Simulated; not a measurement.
# YbHf: a trial structure relaxed

Aim: relax a trial structure of YbHf and see where it ends.

Program: an electronic-structure code. Level of theory: DFT PBE, scalar-relativistic, plane waves, PAW. These are calculated values, not measurements.

2 further runs of the same task are left out: 1 that didn't finish, 1 set aside as unsound or not needed.

### Step 1. The starting structure

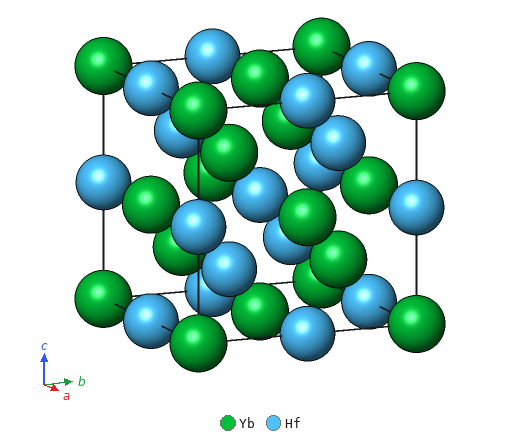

The starting structure, seen slightly off an axis (ytterbium green, hafnium blue). Atoms on the faces are drawn again on the opposite ones. The cell drawn here is the conventional one.

Coordinates:

```
CELL_PARAMETERS angstrom
0.00000 3.73392 3.73392
3.73392 0.00000 3.73392
3.73392 3.73392 0.00000
ATOMIC_POSITIONS crystal
Yb 0.00000 0.00000 0.00000
Yb 0.25000 0.25000 0.25000
Hf 0.50000 0.50000 0.50000
Hf 0.75000 0.75000 0.75000
```

A structure generator made this guess: random cell by space group and Wyckoff sites (Fd-3m, No. 227). Its size is a rough estimate.

### Step 2. Probe: one point on a coarse mesh

Contents of input.yaml:

```yaml
crystal:
  lattice:
    - [0.0, 3.73391645, 3.73391645]
    - [3.73391645, 0.0, 3.73391645]
    - [3.73391645, 3.73391645, 0.0]
  atoms:
    - { symbol: Yb, position: [0.0, 0.0, 0.0] }
    - { symbol: Yb, position: [0.25, 0.25, 0.25] }
    - { symbol: Hf, position: [0.5, 0.5, 0.5] }
    - { symbol: Hf, position: [0.75, 0.75, 0.75] }
basis:
  ecutwfc: 420
kpoints:
  mp_grid: { grid: [4, 4, 4] }
hamiltonian:
  xc: pbe
scf:
  occupations: { method: gaussian, width: 0.1 }
  lower_state_search: "off"
output:
  forces: true
  stress: true
  eigenvalues: true
```

The run is started by

```bash
> dft run input.yaml --threads 1 --pin off --max-ram 2560MiB --backend cpu --events-out ev --progress --plain --runs-dir out
```

Standard output, shortened:

```text
[...]
SCF converged after 11 iterations
Free energy (F): -59031.386006 eV
[...]
E sigma→0 (E₀):  -59031.366706 eV
Entropy (-TS):   -0.038599 eV (-9.650 meV/atom)
Fermi energy:    15.902520 eV
[...]
--- Forces (eV/Å), atoms counted from 1 ---
  atom   1  Yb     0.00000000    -0.00000000    -0.00000000
  atom   2  Yb     0.00000000    -0.00000000     0.00000000
  atom   3  Hf     0.00000000    -0.00000000    -0.00000000
  atom   4  Hf     0.00000000    -0.00000000    -0.00000000
[...]
--- Stress (GPa, compression-positive) ---
       -0.657725       0.000000      -0.000000
        0.000000      -0.657725      -0.000000
        0.000000       0.000000      -0.657725
  P = ⅓ Tr σ = -0.6577 GPa (-6.577 kbar)
--- Band table (eV; the first three rows and the last of 8) ---
[...]
```

Wall time 4.1 s (1 thread of Arm Neoverse V2, shared host); peak memory 0.39 GiB.

Read-out: pressure -0.7 GPa, largest force 0.00 eV/Å, gap on this mesh none (metal). A guess like this is first relaxed loosely on the coarse mesh.

### Step 3. Coarse relaxation

Edit input.yaml of step 2 so:

```diff
@@ -23 +23,6 @@
   eigenvalues: true
+relax:
+  adjacent_minimum: "off"
+  f_tol: 0.04
+  max_steps: 70
+  cell: { stress_tol: 0.4 }
```

The run is started by

```bash
> dft run input.yaml --threads 1 --pin off --max-ram 2560MiB --backend cpu --events-out ev --progress --plain --runs-dir out
```

Standard output, shortened:

```text
Warning: RAYON_NUM_THREADS=1 ignored (pool sized by the plan → 1); use --threads N
[...]
Pseudopotentials: kind: paw
Pseudopotential: Yb, paw, valence charge 24, recommended cutoff 420 eV (normal), Yb.paw
Pseudopotential: Hf, paw, valence charge 26, recommended cutoff 420 eV (normal), Hf.paw
Functional definition: PBE
[...]
Crystal: 4 atoms, lattice volume = 104.118 Å³
Basis set: ecut = 420 eV, 2085 PW (Γ), exchange–correlation on 72×72×72 points (8 copies of the dense FFT grid, shifted against one another)
Bands: 60, of which v1, the nominal top of the filled ones, is band 50 counted from 1 (49 counted from 0)
Symmetry: 48 space group operations
Space group: Fd-3m (ITA 227), of the structure as read, at distance tolerance 4.7e-5 Å
k-points: 8 of 64
[...]
SCF iter   1: F=—  HF=-59031.460017 eV  |F-HF|=—  |Δ(HF+E_count)|=         —  Δρ=2.49e-2  dr2=8.51e-1  ethr=1.77e-3  ⟨swp⟩=6.0  Hψ=1711  notcnv=0
[...]
WARN: eigensolver did not converge (k=2): 1 band(s) unlocked after 106 sweeps at occupation × residual norm < 1.07e-6 eV (lowest unlocked band 3, counted from 0, weighed at 2.000 electrons; max residual 1.00e-6 eV among the unlocked bands, 1.00e-6 eV over every band, not weighted by [...]
  atom   1  Yb    -0.00000000     0.00000000     0.00000000
  atom   2  Yb     0.00000000    -0.00000000    -0.00000000
  atom   3  Hf     0.00000000     0.00000000     0.00000000
  atom   4  Hf    -0.00000000    -0.00000000    -0.00000000
[...]
--- Stress (GPa, compression-positive) ---
        0.273493      -0.000000      -0.000000
       -0.000000       0.273493      -0.000000
       -0.000000      -0.000000       0.273493
  P = ⅓ Tr σ = 0.2735 GPa (2.735 kbar)
--- Band table (eV; the first three rows and the last of 8) ---
[...]
--- Relaxed structure (2 steps of the walk, 2 accepted, 1 SCFs on fresh bases) ---
  F+E_penalty+E_count = -59031.38806449 eV   max|allowed force component| = 2.342e-17 eV/Å   (the final SCF, on the basis selected at the relaxed cell)
  cell:  # Å, volume = 102.4216 Å³
    - [1.2738430082238976e-35, 3.7135315896136607, 3.7135315896136607]
    - [3.7135315896136607, -1.9107645123358462e-35, 3.7135315896136607]
    - [3.7135315896136607, 3.7135315896136607, 7.006136545231436e-35]
  atoms:
    - { symbol: Yb, position: [4.513193382617952e-35, -2.847610110461327e-35, -8.059273897532053e-36] }
    - { symbol: Yb, position: [0.25, 0.25, 0.25] }
    - { symbol: Hf, position: [0.5, 0.5, 0.5] }
    - { symbol: Hf, position: [0.75, 0.75, 0.75] }
```

Wall time 15 s (1 thread of Arm Neoverse V2, shared host); peak memory 0.41 GiB.

The steps of the relaxation:

| step | E - E(step 1) (eV/cell) | largest force component (eV/Å) | pressure (GPa) | volume (Å³) |
| --- | --- | --- | --- | --- |
| 1 | 0.0000 | 0.0000 | -0.66 | 104.12 |
| 2 | -0.0024 | 0.0000 | 0.27 | 102.42 |
| 3 | -0.0021 | 0.0000 | 0.27 | 102.42 |

Step 1 is the start. Step 3 repeats the geometry before it on a plane-wave basis chosen anew for that cell, so its energy need not be comparable with the rows above.

Lengths and angles in the start's conventional setting:

|  | before | after | change |
| --- | --- | --- | --- |
| a (Å) | 7.468 | 7.427 | -0.5 % |
| b (Å) | 7.468 | 7.427 | -0.5 % |
| c (Å) | 7.468 | 7.427 | -0.5 % |
| volume (Å³/atom) | 26.03 | 25.61 | -1.6 % |
| shortest distance (Å) | 3.234 | 3.216 | -0.5 % |
| space group (0.01 Å) | Fd-3m | Fd-3m | same |

The run keeps the 48 symmetry operations of the start, so it could not have lowered the symmetry.

### Step 4. Spin check on a coarse mesh

Contents of input.yaml:

```yaml
crystal:
  lattice:
    - [0.0, 3.7135315896, 3.7135315896]
    - [3.7135315896, 0.0, 3.7135315896]
    - [3.7135315896, 3.7135315896, 0.0]
  atoms:
    - { symbol: Yb, position: [0.5, 0.5, 0.5], spin: 1.0 }
    - { symbol: Yb, position: [0.75, 0.75, 0.75], spin: 1.0 }
    - { symbol: Hf, position: [0.0, 0.0, 0.0] }
    - { symbol: Hf, position: [0.25, 0.25, 0.25] }
basis:
  ecutwfc: 420
kpoints:
  mp_grid: { grid: [4, 4, 4] }
hamiltonian:
  xc: pbe
scf:
  occupations: { method: gaussian, width: 0.1 }
  lower_state_search: "off"
output:
  forces: true
  stress: true
  eigenvalues: true
  populations: true
magnetization:
  spin_polarized: true
```

The run is started by

```bash
> dft run input.yaml --threads 1 --pin off --max-ram 2560MiB --backend cpu --events-out ev --progress --plain --runs-dir out
```

Standard output, shortened:

```text
[...]
SCF converged after 30 iterations
Magnetization: 0.0001 μB (50.0001 up, 49.9999 down)
Absolute magnetization: 0.0002 μB (∫|ρ↑−ρ↓|, with the PAW one-centre terms)
Spin contamination: 0.0000 ħ² per cell (⟨S²⟩ above its minimum at these occupations)
Per-site moments (μB) at R_I (Å): [(2.3390895449942764e-6, 1.3266052364192136), (2.3390895451880814e-6, 1.3266052364192136), (3.290344519799022e-5, 1.3266052364192136), (3.290344519811335e-5, 1.3266052364192136)]
Free energy (F): -59031.388064 eV
[...]
E sigma→0 (E₀):  -59031.368256 eV
Entropy (-TS):   -0.039617 eV (-9.904 meV/atom)
Fermi energy:    16.195438 eV
[...]
--- Forces (eV/Å), atoms counted from 1 ---
  atom   1  Yb     0.00000000     0.00000000     0.00000000
  atom   2  Yb     0.00000000    -0.00000000     0.00000000
  atom   3  Hf     0.00000000     0.00000000    -0.00000000
  atom   4  Hf     0.00000000     0.00000000     0.00000000
[...]
--- Stress (GPa, compression-positive) ---
        0.273605       0.000000       0.000000
       -0.000000       0.273605       0.000000
       -0.000000      -0.000000       0.273605
  P = ⅓ Tr σ = 0.2736 GPa (2.736 kbar)
--- Band table (eV; the first three rows and the last of 16) ---
[...]
--- Löwdin populations: 4 sites ---
  site symbol       q [e]    m [muB]
     0     Yb     24.4579     0.0000
     1     Yb     24.4579     0.0000
     2     Hf     25.4854     0.0000
     3     Hf     25.4854     0.0000
  spilling = 0.001134 (of n_electrons = 100.000000)
```

It took 25 s on 1 thread of Arm Neoverse V2, shared host; peak memory 0.43 GiB.

Per atom:

```
atom  Löwdin electrons
 Yb1             24.46
 Yb2             24.46
 Hf3             25.49
 Hf4             25.49
```

The same cell is solved with trial moments on Yb. The largest site moment that stays is 0.00 μB and the cell's total 0.00 μB. The workflow keeps spin only above 0.25 μB on a site, so the next run goes without spin.

[end of part 1 of 2]
